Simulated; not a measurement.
# Run report: GaH3O, molecular dynamics (part 1 of 5)

GaH3O, computed with RKS PBE0/def2-mTZVP.

It belongs to a series of runs on one base structure; here: dynamics from the highest image of the converged band. Figures and captions count atoms from 1; the log counts them from 0 in places.

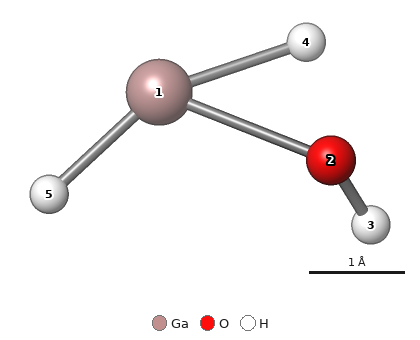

**Figure 1.** The structure as given in the input (ball-and-stick view, seen at a tilt; atoms are numbered from 1 in the order of the input). Sticks mark near contacts.

Input file:
```yaml
crystal:
  periodic: [false, false, false]
  atoms:
    - { symbol: Ga, position_ang: [0.217509, 0.068989, -0.453178] }
    - { symbol: O, position_ang: [0.869344, 0.200125, 1.452232] }
    - { symbol: H, position_ang: [0.669737, -0.494508, 2.099539] }
    - { symbol: H, position_ang: [1.659935, -0.157817, 0.327124] }
    - { symbol: H, position_ang: [-1.371225, 0.101813, -0.597317] }
basis:
  gaussian: { orbitals: def2-mTZVP }
hamiltonian:
  xc: pbe0
md:
  timestep: 0.5
  n_steps: 200
  ensemble: nve
  temperature: 300.0
  initial_velocities: maxwell_boltzmann
  seed: 2085
```

Launched with:
```bash
dft run input.yaml --threads 1 --pin off --max-ram 2048MiB --backend cpu --events-out ev --progress --plain --runs-dir out
```

Log:
```
Engine: dft, aarch64-unknown-linux-gnu
Functional definition: PBE0
  parameter a = 0.25
  parameter kappa = 0.804
  parameter beta = 0.06672455060314922
  exchange = (1 - a)*pbe_x(kappa = kappa, mu = beta*pi^2/3) + a*exact_x
  correlation = pbe_c(beta = beta)
694 factors; integrals over basis functions are off by at most 6.0e-4 eV
mean field evaluation 1: about -54455.8996 eV, gradient 6.4e1 eV
mean field evaluation 2: about -54375.8615 eV, gradient 1.8e2 eV
mean field evaluation 4: about -54462.8730 eV, gradient 1.2e1 eV
mean field evaluation 8: about -54463.1376 eV, gradient 3.4e-1 eV
mean field evaluation 16: about -54463.1379 eV, gradient 6.5e-5 eV
mean field -54463.13789372 eV, -2001.4834011534 hartree, gradient 6.5e-5 eV, S^2 0.000000; 0 other end points of the search recorded, 0 dependent functions left out
the calculation of the forces begins
reference -54463.13791939 eV, -2001.4834020967 hartree; 21, 21 occupied and 48, 48 virtual orbitals, 694 factors
md step     0: t =     0.00 fs  T =   300.0 K  F+E_penalty+E_count = -54463.13789372 eV  E_kin = 0.116334 eV  conserved = -54463.02155972 eV  (25 SCF iters)
these checks for a lower state are left out or cut short: starts, cluster_reference, orbital_swaps, neighbouring_geometries, increment
694 factors; integrals over basis functions are off by at most 6.0e-4 eV
mean field -54463.13365857 eV, -2001.4832455144 hartree, gradient 1.0e-5 eV, S^2 0.000000; 0 other end points of the search recorded, 0 dependent functions left out
the calculation of the forces begins
reference -54463.13368418 eV, -2001.4832464558 hartree; 21, 21 occupied and 48, 48 virtual orbitals, 694 factors
md step     1: t =     0.50 fs  T =   289.3 K  F+E_penalty+E_count = -54463.13365857 eV  E_kin = 0.112186 eV  conserved = -54463.02147269 eV  (31 SCF iters)
[... from here on the SCF iterations and repeated set-up lines of each step are left out, up to the last step ...]
md step     2: t =     1.00 fs  T =   261.8 K  F+E_penalty+E_count = -54463.12266428 eV  E_kin = 0.101514 eV  conserved = -54463.02115025 eV  (33 SCF iters)
md step     3: t =     1.50 fs  T =   230.1 K  F+E_penalty+E_count = -54463.10999657 eV  E_kin = 0.089245 eV  conserved = -54463.02075138 eV  (31 SCF iters)
md step     4: t =     2.00 fs  T =   209.5 K  F+E_penalty+E_count = -54463.10178037 eV  E_kin = 0.081256 eV  conserved = -54463.02052439 eV  (25 SCF iters)
md step     5: t =     2.50 fs  T =   208.5 K  F+E_penalty+E_count = -54463.10146897 eV  E_kin = 0.080853 eV  conserved = -54463.02061601 eV  (25 SCF iters)
md step     6: t =     3.00 fs  T =   223.7 K  F+E_penalty+E_count = -54463.10768782 eV  E_kin = 0.086747 eV  conserved = -54463.02094094 eV  (31 SCF iters)
md step     7: t =     3.50 fs  T =   243.0 K  F+E_penalty+E_count = -54463.11547966 eV  E_kin = 0.094218 eV  conserved = -54463.02126172 eV  (31 SCF iters)
md step     8: t =     4.00 fs  T =   253.9 K  F+E_penalty+E_count = -54463.11982498 eV  E_kin = 0.098440 eV  conserved = -54463.02138481 eV  (31 SCF iters)
md step     9: t =     4.50 fs  T =   251.0 K  F+E_penalty+E_count = -54463.11862068 eV  E_kin = 0.097350 eV  conserved = -54463.02127101 eV  (31 SCF iters)
md step    10: t =     5.00 fs  T =   238.3 K  F+E_penalty+E_count = -54463.11341344 eV  E_kin = 0.092409 eV  conserved = -54463.02100465 eV  (31 SCF iters)
md step    11: t =     5.50 fs  T =   225.7 K  F+E_penalty+E_count = -54463.10821270 eV  E_kin = 0.087505 eV  conserved = -54463.02070784 eV  (31 SCF iters)
md step    12: t =     6.00 fs  T =   224.7 K  F+E_penalty+E_count = -54463.10762058 eV  E_kin = 0.087141 eV  conserved = -54463.02047955 eV  (31 SCF iters)
md step    13: t =     6.50 fs  T =   244.6 K  F+E_penalty+E_count = -54463.11523958 eV  E_kin = 0.094863 eV  conserved = -54463.02037646 eV  (25 SCF iters)
md step    14: t =     7.00 fs  T =   289.6 K  F+E_penalty+E_count = -54463.13272643 eV  E_kin = 0.112311 eV  conserved = -54463.02041493 eV  (31 SCF iters)
md step    15: t =     7.50 fs  T =   358.3 K  F+E_penalty+E_count = -54463.15951579 eV  E_kin = 0.138942 eV  conserved = -54463.02057428 eV  (31 SCF iters)
md step    16: t =     8.00 fs  T =   444.6 K  F+E_penalty+E_count = -54463.19318287 eV  E_kin = 0.172390 eV  conserved = -54463.02079317 eV  (27 SCF iters)
md step    17: t =     8.50 fs  T =   540.3 K  F+E_penalty+E_count = -54463.23047431 eV  E_kin = 0.209505 eV  conserved = -54463.02096900 eV  (32 SCF iters)
md step    18: t =     9.00 fs  T =   639.5 K  F+E_penalty+E_count = -54463.26896977 eV  E_kin = 0.247991 eV  conserved = -54463.02097872 eV  (31 SCF iters)
md step    19: t =     9.50 fs  T =   743.3 K  F+E_penalty+E_count = -54463.30897424 eV  E_kin = 0.288230 eV  conserved = -54463.02074380 eV  (31 SCF iters)
md step    20: t =    10.00 fs  T =   862.1 K  F+E_penalty+E_count = -54463.35461730 eV  E_kin = 0.334298 eV  conserved = -54463.02031963 eV  (30 SCF iters)
md step    21: t =    10.50 fs  T =  1013.3 K  F+E_penalty+E_count = -54463.41287037 eV  E_kin = 0.392946 eV  conserved = -54463.01992404 eV  (31 SCF iters)
md step    22: t =    11.00 fs  T =  1213.0 K  F+E_penalty+E_count = -54463.49020227 eV  E_kin = 0.470387 eV  conserved = -54463.01981525 eV  (30 SCF iters)
md step    23: t =    11.50 fs  T =  1466.5 K  F+E_penalty+E_count = -54463.58875484 eV  E_kin = 0.568672 eV  conserved = -54463.02008332 eV  (31 SCF iters)
md step    24: t =    12.00 fs  T =  1765.1 K  F+E_penalty+E_count = -54463.70502688 eV  E_kin = 0.684454 eV  conserved = -54463.02057280 eV  (31 SCF iters)
md step    25: t =    12.50 fs  T =  2091.7 K  F+E_penalty+E_count = -54463.83215388 eV  E_kin = 0.811127 eV  conserved = -54463.02102673 eV  (31 SCF iters)
md step    26: t =    13.00 fs  T =  2430.4 K  F+E_penalty+E_count = -54463.96374246 eV  E_kin = 0.942459 eV  conserved = -54463.02128381 eV  (31 SCF iters)
md step    27: t =    13.50 fs  T =  2772.3 K  F+E_penalty+E_count = -54464.09637571 eV  E_kin = 1.075030 eV  conserved = -54463.02134605 eV  (30 SCF iters)
md step    28: t =    14.00 fs  T =  3116.1 K  F+E_penalty+E_count = -54464.22968767 eV  E_kin = 1.208371 eV  conserved = -54463.02131648 eV  (30 SCF iters)
md step    29: t =    14.50 fs  T =  3464.6 K  F+E_penalty+E_count = -54464.36482018 eV  E_kin = 1.343508 eV  conserved = -54463.02131203 eV  (30 SCF iters)
md step    30: t =    15.00 fs  T =  3819.6 K  F+E_penalty+E_count = -54464.50256510 eV  E_kin = 1.481151 eV  conserved = -54463.02141400 eV  (30 SCF iters)
md step    31: t =    15.50 fs  T =  4178.5 K  F+E_penalty+E_count = -54464.64200798 eV  E_kin = 1.620350 eV  conserved = -54463.02165750 eV  (30 SCF iters)
md step    32: t =    16.00 fs  T =  4533.2 K  F+E_penalty+E_count = -54464.77991581 eV  E_kin = 1.757882 eV  conserved = -54463.02203375 eV  (30 SCF iters)
md step    33: t =    16.50 fs  T =  4869.7 K  F+E_penalty+E_count = -54464.91087460 eV  E_kin = 1.888386 eV  conserved = -54463.02248835 eV  (30 SCF iters)
md step    34: t =    17.00 fs  T =  5171.2 K  F+E_penalty+E_count = -54465.02820212 eV  E_kin = 2.005286 eV  conserved = -54463.02291570 eV  (27 SCF iters)
md step    35: t =    17.50 fs  T =  5421.8 K  F+E_penalty+E_count = -54465.12565265 eV  E_kin = 2.102477 eV  conserved = -54463.02317516 eV  (30 SCF iters)
md step    36: t =    18.00 fs  T =  5612.6 K  F+E_penalty+E_count = -54465.19959830 eV  E_kin = 2.176448 eV  conserved = -54463.02315041 eV  (30 SCF iters)
md step    37: t =    18.50 fs  T =  5745.2 K  F+E_penalty+E_count = -54465.25072743 eV  E_kin = 2.227879 eV  conserved = -54463.02284861 eV  (30 SCF iters)
md step    38: t =    19.00 fs  T =  5831.6 K  F+E_penalty+E_count = -54465.28382057 eV  E_kin = 2.261363 eV  conserved = -54463.02245770 eV  (30 SCF iters)
md step    39: t =    19.50 fs  T =  5886.4 K  F+E_penalty+E_count = -54465.30488872 eV  E_kin = 2.282637 eV  conserved = -54463.02225169 eV  (29 SCF iters)
md step    40: t =    20.00 fs  T =  5917.8 K  F+E_penalty+E_count = -54465.31716520 eV  E_kin = 2.294796 eV  conserved = -54463.02236967 eV  (29 SCF iters)
md step    41: t =    20.50 fs  T =  5922.0 K  F+E_penalty+E_count = -54465.31911434 eV  E_kin = 2.296425 eV  conserved = -54463.02268904 eV  (29 SCF iters)
md step    42: t =    21.00 fs  T =  5888.0 K  F+E_penalty+E_count = -54465.30621284 eV  E_kin = 2.283268 eV  conserved = -54463.02294524 eV  (30 SCF iters)
md step    43: t =    21.50 fs  T =  5807.1 K  F+E_penalty+E_count = -54465.27483363 eV  E_kin = 2.251882 eV  conserved = -54463.02295213 eV  (30 SCF iters)
md step    44: t =    22.00 fs  T =  5679.4 K  F+E_penalty+E_count = -54465.22506744 eV  E_kin = 2.202364 eV  conserved = -54463.02270302 eV  (30 SCF iters)
md step    45: t =    22.50 fs  T =  5515.0 K  F+E_penalty+E_count = -54465.16092450 eV  E_kin = 2.138610 eV  conserved = -54463.02231421 eV  (29 SCF iters)
md step    46: t =    23.00 fs  T =  5329.5 K  F+E_penalty+E_count = -54465.08860489 eV  E_kin = 2.066676 eV  conserved = -54463.02192879 eV  (29 SCF iters)
md step    47: t =    23.50 fs  T =  5138.5 K  F+E_penalty+E_count = -54465.01426971 eV  E_kin = 1.992616 eV  conserved = -54463.02165355 eV  (29 SCF iters)
md step    48: t =    24.00 fs  T =  4953.2 K  F+E_penalty+E_count = -54464.94230282 eV  E_kin = 1.920759 eV  conserved = -54463.02154366 eV  (29 SCF iters)
md step    49: t =    24.50 fs  T =  4777.9 K  F+E_penalty+E_count = -54464.87438885 eV  E_kin = 1.852785 eV  conserved = -54463.02160397 eV  (30 SCF iters)
md step    50: t =    25.00 fs  T =  4609.9 K  F+E_penalty+E_count = -54464.80942140 eV  E_kin = 1.787630 eV  conserved = -54463.02179165 eV  (30 SCF iters)
md step    51: t =    25.50 fs  T =  4441.2 K  F+E_penalty+E_count = -54464.74421468 eV  E_kin = 1.722200 eV  conserved = -54463.02201424 eV  (30 SCF iters)
md step    52: t =    26.00 fs  T =  4262.4 K  F+E_penalty+E_count = -54464.67500638 eV  E_kin = 1.652866 eV  conserved = -54463.02214043 eV  (30 SCF iters)
md step    53: t =    26.50 fs  T =  4068.0 K  F+E_penalty+E_count = -54464.59951962 eV  E_kin = 1.577470 eV  conserved = -54463.02204937 eV  (26 SCF iters)
md step    54: t =    27.00 fs  T =  3860.6 K  F+E_penalty+E_count = -54464.51879111 eV  E_kin = 1.497073 eV  conserved = -54463.02171803 eV  (30 SCF iters)
md step    55: t =    27.50 fs  T =  3652.0 K  F+E_penalty+E_count = -54464.43747091 eV  E_kin = 1.416183 eV  conserved = -54463.02128837 eV  (30 SCF iters)
md step    56: t =    28.00 fs  T =  3457.4 K  F+E_penalty+E_count = -54464.36170553 eV  E_kin = 1.340696 eV  conserved = -54463.02100943 eV  (30 SCF iters)
md step    57: t =    28.50 fs  T =  3286.7 K  F+E_penalty+E_count = -54464.29554698 eV  E_kin = 1.274504 eV  conserved = -54463.02104292 eV  (30 SCF iters)
md step    58: t =    29.00 fs  T =  3139.3 K  F+E_penalty+E_count = -54464.23865409 eV  E_kin = 1.217339 eV  conserved = -54463.02131557 eV  (29 SCF iters)
md step    59: t =    29.50 fs  T =  3006.2 K  F+E_penalty+E_count = -54464.18733778 eV  E_kin = 1.165750 eV  conserved = -54463.02158787 eV  (30 SCF iters)
md step    60: t =    30.00 fs  T =  2878.8 K  F+E_penalty+E_count = -54464.13799012 eV  E_kin = 1.116331 eV  conserved = -54463.02165919 eV  (30 SCF iters)
md step    61: t =    30.50 fs  T =  2755.5 K  F+E_penalty+E_count = -54464.09001282 eV  E_kin = 1.068519 eV  conserved = -54463.02149400 eV  (29 SCF iters)
md step    62: t =    31.00 fs  T =  2643.7 K  F+E_penalty+E_count = -54464.04637975 eV  E_kin = 1.025184 eV  conserved = -54463.02119546 eV  (30 SCF iters)
md step    63: t =    31.50 fs  T =  2556.1 K  F+E_penalty+E_count = -54464.01210909 eV  E_kin = 0.991195 eV  conserved = -54463.02091366 eV  (30 SCF iters)
md step    64: t =    32.00 fs  T =  2504.5 K  F+E_penalty+E_count = -54463.99195654 eV  E_kin = 0.971180 eV  conserved = -54463.02077671 eV  (30 SCF iters)
md step    65: t =    32.50 fs  T =  2495.1 K  F+E_penalty+E_count = -54463.98840057 eV  E_kin = 0.967537 eV  conserved = -54463.02086398 eV  (30 SCF iters)
md step    66: t =    33.00 fs  T =  2525.1 K  F+E_penalty+E_count = -54464.00039792 eV  E_kin = 0.979200 eV  conserved = -54463.02119824 eV  (30 SCF iters)
md step    67: t =    33.50 fs  T =  2582.2 K  F+E_penalty+E_count = -54464.02305955 eV  E_kin = 1.001319 eV  conserved = -54463.02174030 eV  (29 SCF iters)
md step    68: t =    34.00 fs  T =  2645.8 K  F+E_penalty+E_count = -54464.04834991 eV  E_kin = 1.025973 eV  conserved = -54463.02237686 eV  (30 SCF iters)
md step    69: t =    34.50 fs  T =  2692.3 K  F+E_penalty+E_count = -54464.06694894 eV  E_kin = 1.044030 eV  conserved = -54463.02291869 eV  (30 SCF iters)
md step    70: t =    35.00 fs  T =  2702.8 K  F+E_penalty+E_count = -54464.07123387 eV  E_kin = 1.048098 eV  conserved = -54463.02313606 eV  (30 SCF iters)
md step    71: t =    35.50 fs  T =  2671.3 K  F+E_penalty+E_count = -54464.05875121 eV  E_kin = 1.035895 eV  conserved = -54463.02285651 eV  (25 SCF iters)
md step    72: t =    36.00 fs  T =  2611.1 K  F+E_penalty+E_count = -54464.03465367 eV  E_kin = 1.012551 eV  conserved = -54463.02210276 eV  (30 SCF iters)
md step    73: t =    36.50 fs  T =  2552.9 K  F+E_penalty+E_count = -54464.01111278 eV  E_kin = 0.989950 eV  conserved = -54463.02116281 eV  (30 SCF iters)
md step    74: t =    37.00 fs  T =  2533.3 K  F+E_penalty+E_count = -54464.00282470 eV  E_kin = 0.982348 eV  conserved = -54463.02047662 eV  (30 SCF iters)
md step    75: t =    37.50 fs  T =  2578.8 K  F+E_penalty+E_count = -54464.02039528 eV  E_kin = 1.000020 eV  conserved = -54463.02037505 eV  (30 SCF iters)
md step    76: t =    38.00 fs  T =  2693.6 K  F+E_penalty+E_count = -54464.06541960 eV  E_kin = 1.044536 eV  conserved = -54463.02088321 eV  (29 SCF iters)
md step    77: t =    38.50 fs  T =  2858.2 K  F+E_penalty+E_count = -54464.13009626 eV  E_kin = 1.108349 eV  conserved = -54463.02174680 eV  (30 SCF iters)
md step    78: t =    39.00 fs  T =  3038.8 K  F+E_penalty+E_count = -54464.20101781 eV  E_kin = 1.178401 eV  conserved = -54463.02261720 eV  (30 SCF iters)
md step    79: t =    39.50 fs  T =  3200.8 K  F+E_penalty+E_count = -54464.26443722 eV  E_kin = 1.241207 eV  conserved = -54463.02322996 eV  (30 SCF iters)
md step    80: t =    40.00 fs  T =  3318.5 K  F+E_penalty+E_count = -54464.31033666 eV  E_kin = 1.286855 eV  conserved = -54463.02348161 eV  (30 SCF iters)
md step    81: t =    40.50 fs  T =  3379.9 K  F+E_penalty+E_count = -54464.33408583 eV  E_kin = 1.310672 eV  conserved = -54463.02341422 eV  (30 SCF iters)
md step    82: t =    41.00 fs  T =  3385.3 K  F+E_penalty+E_count = -54464.33588972 eV  E_kin = 1.312738 eV  conserved = -54463.02315154 eV  (30 SCF iters)
md step    83: t =    41.50 fs  T =  3342.5 K  F+E_penalty+E_count = -54464.31897840 eV  E_kin = 1.296149 eV  conserved = -54463.02282908 eV  (31 SCF iters)
md step    84: t =    42.00 fs  T =  3262.2 K  F+E_penalty+E_count = -54464.28757315 eV  E_kin = 1.265021 eV  conserved = -54463.02255175 eV  (30 SCF iters)
md step    85: t =    42.50 fs  T =  3153.8 K  F+E_penalty+E_count = -54464.24533836 eV  E_kin = 1.222975 eV  conserved = -54463.02236289 eV  (31 SCF iters)
md step    86: t =    43.00 fs  T =  3023.7 K  F+E_penalty+E_count = -54464.19476903 eV  E_kin = 1.172534 eV  conserved = -54463.02223549 eV  (31 SCF iters)
md step    87: t =    43.50 fs  T =  2876.8 K  F+E_penalty+E_count = -54464.13765940 eV  E_kin = 1.115578 eV  conserved = -54463.02208117 eV  (30 SCF iters)
md step    88: t =    44.00 fs  T =  2719.8 K  F+E_penalty+E_count = -54464.07646324 eV  E_kin = 1.054670 eV  conserved = -54463.02179348 eV  (27 SCF iters)
md step    89: t =    44.50 fs  T =  2564.6 K  F+E_penalty+E_count = -54464.01582614 eV  E_kin = 0.994493 eV  conserved = -54463.02133300 eV  (30 SCF iters)
md step    90: t =    45.00 fs  T =  2429.7 K  F+E_penalty+E_count = -54463.96301206 eV  E_kin = 0.942205 eV  conserved = -54463.02080734 eV  (31 SCF iters)
md step    91: t =    45.50 fs  T =  2335.6 K  F+E_penalty+E_count = -54463.92613746 eV  E_kin = 0.905691 eV  conserved = -54463.02044596 eV  (31 SCF iters)
md step    92: t =    46.00 fs  T =  2295.9 K  F+E_penalty+E_count = -54463.91071687 eV  E_kin = 0.890286 eV  conserved = -54463.02043064 eV  (30 SCF iters)
md step    93: t =    46.50 fs  T =  2311.3 K  F+E_penalty+E_count = -54463.91701394 eV  E_kin = 0.896287 eV  conserved = -54463.02072670 eV  (31 SCF iters)
md step    94: t =    47.00 fs  T =  2371.1 K  F+E_penalty+E_count = -54463.94057851 eV  E_kin = 0.919470 eV  conserved = -54463.02110831 eV  (31 SCF iters)
md step    95: t =    47.50 fs  T =  2460.8 K  F+E_penalty+E_count = -54463.97559109 eV  E_kin = 0.954238 eV  conserved = -54463.02135288 eV  (30 SCF iters)
md step    96: t =    48.00 fs  T =  2570.7 K  F+E_penalty+E_count = -54464.01824576 eV  E_kin = 0.996854 eV  conserved = -54463.02139150 eV  (30 SCF iters)
md step    97: t =    48.50 fs  T =  2699.0 K  F+E_penalty+E_count = -54464.06792198 eV  E_kin = 1.046616 eV  conserved = -54463.02130549 eV  (30 SCF iters)
md step    98: t =    49.00 fs  T =  2849.1 K  F+E_penalty+E_count = -54464.12606989 eV  E_kin = 1.104835 eV  conserved = -54463.02123511 eV  (30 SCF iters)
md step    99: t =    49.50 fs  T =  3024.4 K  F+E_penalty+E_count = -54464.19410262 eV  E_kin = 1.172805 eV  conserved = -54463.02129715 eV  (30 SCF iters)
md step   100: t =    50.00 fs  T =  3223.5 K  F+E_penalty+E_count = -54464.27155713 eV  E_kin = 1.250011 eV  conserved = -54463.02154649 eV  (30 SCF iters)
md step   101: t =    50.50 fs  T =  3438.1 K  F+E_penalty+E_count = -54464.35517644 eV  E_kin = 1.333209 eV  conserved = -54463.02196770 eV  (30 SCF iters)
md step   102: t =    51.00 fs  T =  3653.1 K  F+E_penalty+E_count = -54464.43909027 eV  E_kin = 1.416613 eV  conserved = -54463.02247698 eV  (30 SCF iters)
md step   103: t =    51.50 fs  T =  3850.4 K  F+E_penalty+E_count = -54464.51605611 eV  E_kin = 1.493121 eV  conserved = -54463.02293470 eV  (30 SCF iters)
md step   104: t =    52.00 fs  T =  4013.6 K  F+E_penalty+E_count = -54464.57956413 eV  E_kin = 1.556391 eV  conserved = -54463.02317305 eV  (30 SCF iters)
md step   105: t =    52.50 fs  T =  4134.5 K  F+E_penalty+E_count = -54464.62634080 eV  E_kin = 1.603286 eV  conserved = -54463.02305477 eV  (30 SCF iters)
md step   106: t =    53.00 fs  T =  4218.3 K  F+E_penalty+E_count = -54464.65833559 eV  E_kin = 1.635776 eV  conserved = -54463.02255937 eV  (26 SCF iters)
md step   107: t =    53.50 fs  T =  4283.5 K  F+E_penalty+E_count = -54464.68291625 eV  E_kin = 1.661064 eV  conserved = -54463.02185223 eV  (30 SCF iters)
md step   108: t =    54.00 fs  T =  4355.8 K  F+E_penalty+E_count = -54464.71034560 eV  E_kin = 1.689099 eV  conserved = -54463.02124701 eV  (30 SCF iters)
md step   109: t =    54.50 fs  T =  4456.5 K  F+E_penalty+E_count = -54464.74917043 eV  E_kin = 1.728136 eV  conserved = -54463.02103396 eV  (30 SCF iters)
md step   110: t =    55.00 fs  T =  4592.2 K  F+E_penalty+E_count = -54464.80206499 eV  E_kin = 1.780779 eV  conserved = -54463.02128569 eV  (29 SCF iters)
md step   111: t =    55.50 fs  T =  4752.7 K  F+E_penalty+E_count = -54464.86483447 eV  E_kin = 1.842989 eV  conserved = -54463.02184578 eV  (29 SCF iters)
md step   112: t =    56.00 fs  T =  4915.9 K  F+E_penalty+E_count = -54464.92876177 eV  E_kin = 1.906275 eV  conserved = -54463.02248701 eV  (30 SCF iters)
md step   113: t =    56.50 fs  T =  5057.0 K  F+E_penalty+E_count = -54464.98405803 eV  E_kin = 1.961012 eV  conserved = -54463.02304644 eV  (30 SCF iters)
md step   114: t =    57.00 fs  T =  5154.9 K  F+E_penalty+E_count = -54465.02239166 eV  E_kin = 1.998955 eV  conserved = -54463.02343710 eV  (30 SCF iters)
md step   115: t =    57.50 fs  T =  5195.1 K  F+E_penalty+E_count = -54465.03815977 eV  E_kin = 2.014541 eV  conserved = -54463.02361836 eV  (30 SCF iters)
```

Time and hardware: the PBE0/def2-mTZVP dynamics run behind this (5 atoms in its input) took 7.1 min on one thread of Arm Neoverse V1, with a peak memory of 0.12 GiB. The host was shared with other jobs. The program was a development build.
